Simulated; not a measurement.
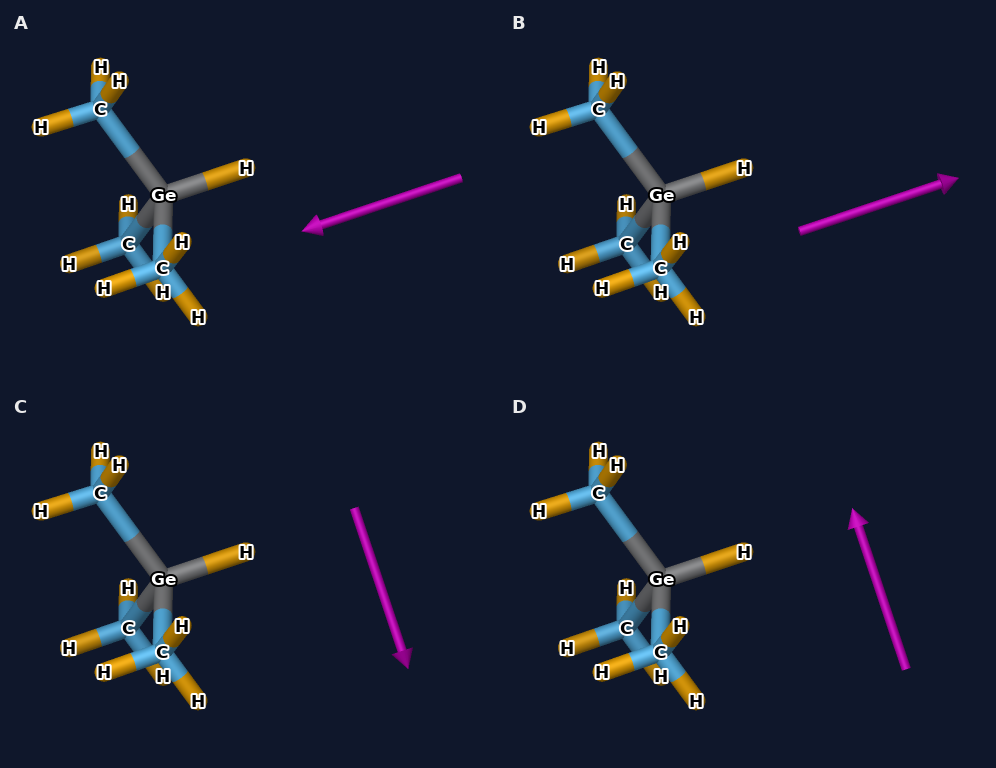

The same molecule four times, each with an arrow. Computed geometry: PBE-D4/def2-SVP optimisation. No frequency run is at hand to confirm it as a minimum. Level of theory: RKS PBE-D4/def2-SVP.

Question: Which arrow points along the dipole moment, from the negative to the positive end?

Answer: A. The dipole moment is 0.58 D.

Timing: a run of the calculation behind this (14 atoms in its input) took 4.5 s of wall time on 4 threads of Intel Xeon Platinum 8488C. The host was shared, and the program was a development build.
